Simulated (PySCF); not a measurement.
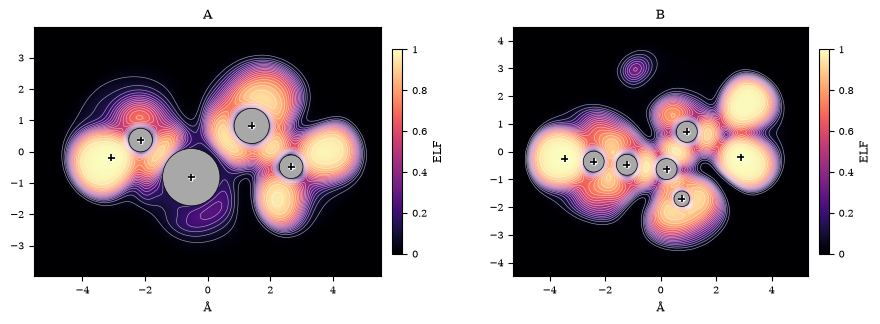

The ELF of 2 systems, each on a plane through atoms (crosses mark nuclei in the plane; grey discs cover the cores).

All numbers below come from wB97X-D/def2-SVPD, SCF density, gas phase in PySCF.

System 1: C₃H₁₁GaS (SMILES [CH3][GaH2-][S+](C)C), the plane of atoms Ga2, S3 and C5. Geometry: GFN2-xTB.

```yaml
atoms:
  - { symbol: C, position_ang: [2.5933, -0.7163, 0.1432] }
  - { symbol: Ga, position_ang: [1.2411, 0.7681, 0.2021] }
  - { symbol: S, position_ang: [-0.8649, -0.3146, -0.6918] }
  - { symbol: C, position_ang: [-1.2799, -1.2111, 0.8297] }
  - { symbol: C, position_ang: [-1.8716, 1.1749, -0.4557] }
  - { symbol: H, position_ang: [3.5895, -0.3887, 0.4550] }
  - { symbol: H, position_ang: [2.6927, -1.1188, -0.8715] }
  - { symbol: H, position_ang: [2.3145, -1.5491, 0.7999] }
  - { symbol: H, position_ang: [1.2503, 1.9742, -0.7919] }
  - { symbol: H, position_ang: [0.5681, 1.1865, 1.5691] }
  - { symbol: H, position_ang: [-2.3515, -1.3861, 0.8527] }
  - { symbol: H, position_ang: [-0.7513, -2.1595, 0.7922] }
  - { symbol: H, position_ang: [-0.9579, -0.6366, 1.6982] }
  - { symbol: H, position_ang: [-2.9072, 0.8794, -0.3161] }
  - { symbol: H, position_ang: [-1.7705, 1.7674, -1.3609] }
  - { symbol: H, position_ang: [-1.5022, 1.7394, 0.4019] }
```

System 2: C₇H₈O (SMILES C#CC(=O)[C@H](C)C=C), the plane of atoms O4, C3 and C5. Geometry: GFN2-xTB.

```xyz
16

C     2.3695   -1.3839   -1.4472
C     1.8125   -0.8434   -0.5308
C     1.1700   -0.1833    0.5751
O     1.5596   -0.2669    1.7119
C    -0.0733    0.5938    0.1464
C    -0.4763    1.6031    1.2169
C    -1.1424   -0.4425   -0.0669
C    -1.5281   -0.8812   -1.2503
H     2.8485   -1.8579   -2.2535
H     0.1419    1.0939   -0.8033
H     0.2942    2.3627    1.3281
H    -0.6006    1.1015    2.1738
H    -1.4116    2.0869    0.9453
H    -1.5796   -0.8373    0.8403
H    -2.2936   -1.6307   -1.3555
H    -1.0982   -0.5058   -2.1645
```

**Match each panel to its system.**

Panel A is system 1, C₃H₁₁GaS: the plane holds C, Ga, S and H. C–S (1.81 Å): the ELF peaks at about 0.95 between the atoms; localised, covalent bonding. Panel B is system 2, C₇H₈O: the plane holds C, O and H. C–C (1.20 Å): the ELF peaks at about 0.85 between the atoms; a multiple bond.

Time and hardware: of two timed runs behind this (TDDFT wB97X-D/def2-SVPD; inputs of 16 atoms), the shorter needed 2 min of wall time and the longer 2.2 min, on one thread (processor not recorded).
